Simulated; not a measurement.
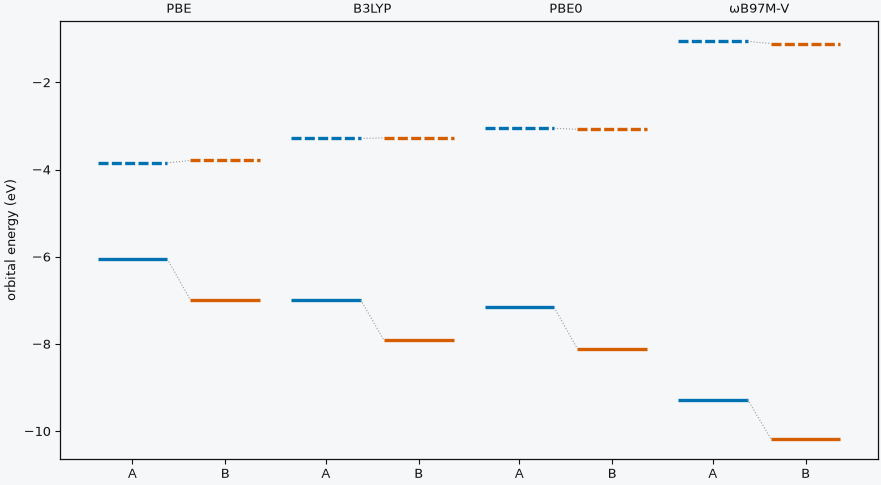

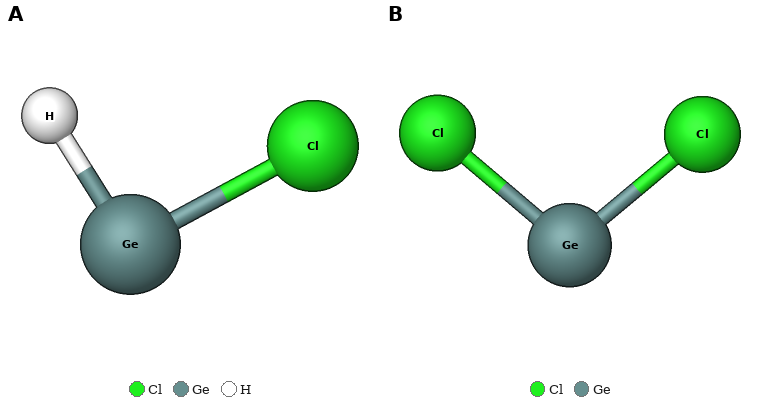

One change: A, GeHCl (SMILES [Cl][GeH]), becomes B, GeCl₂ (SMILES [Cl][Ge][Cl]). H on Ge is replaced by Cl. HOMO (solid) and LUMO (dashed) computed in def2-TZVPP at PBE0-D4/def2-TZVP geometries, both minima by their frequencies, gas phase.

Q: What does the change do to HOMO and LUMO?

A: PBE: the HOMO falls by 0.94 eV, the LUMO rises by 0.06 eV, and the separation goes from 2.20 to 3.20 eV. B3LYP: the HOMO falls by 0.93 eV, the LUMO hardly moves, and the separation goes from 3.71 to 4.64 eV. PBE0: the HOMO falls by 0.95 eV, the LUMO falls by 0.02 eV, and the separation goes from 4.11 to 5.03 eV. ωB97M-V: the HOMO falls by 0.90 eV, the LUMO falls by 0.05 eV, and the separation goes from 8.22 to 9.07 eV.

Q: Do the functionals agree on the effect?

A: They agree on the larger shifts, and differ in sign only where the shift is under 0.1 eV; the HOMO shift lies between −0.95 and −0.90 eV and the LUMO shift between −0.05 and 0.06 eV, while the separations themselves differ by up to 6.0 eV between functionals.
